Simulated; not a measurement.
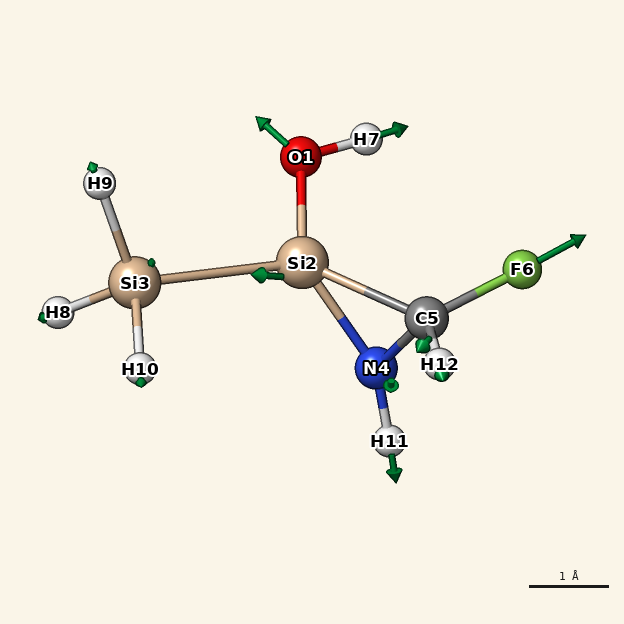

Arrows show the forces on the atoms, 1 Å of arrow for 1 eV/Å; forces under a tenth of the largest aren't drawn. Level of theory: PBE-D4/def2-TZVPP.

On which atom is the force largest, and how large is it?

Answer. On F6: 0.71 eV/Å.

Which bond do the forces act along most?

Answer. C5–F6, now 1.396 Å: the forces push its atoms apart, so a first step downhill lengthens it.

List the force components in the frame of the picture (x right, y up, z towards the viewer), in eV/Å.

```csv
atom,Fx,Fy,Fz
O1,−0.41,0.37,−0.14
Si2,−0.41,0.03,0.32
Si3,0.08,0.02,−0.06
N4,−0.01,−0.16,−0.23
C5,−0.17,−0.18,0.28
F6,0.62,0.33,−0.13
H7,0.38,0.12,−0.20
H8,−0.12,−0.04,−0.10
H9,−0.05,0.13,0.07
H10,0.01,−0.11,0.10
H11,0.06,−0.37,−0.15
H12,0.03,−0.13,0.23
```

Cost: the PBE-D4/def2-TZVPP single point behind this (12 atoms in its input) took 3.7 s (wall time) on one NVIDIA H100 GPU, with 2 threads of AMD EPYC 7R13. The host and GPU were shared, so the time is rough. The program was a development build.
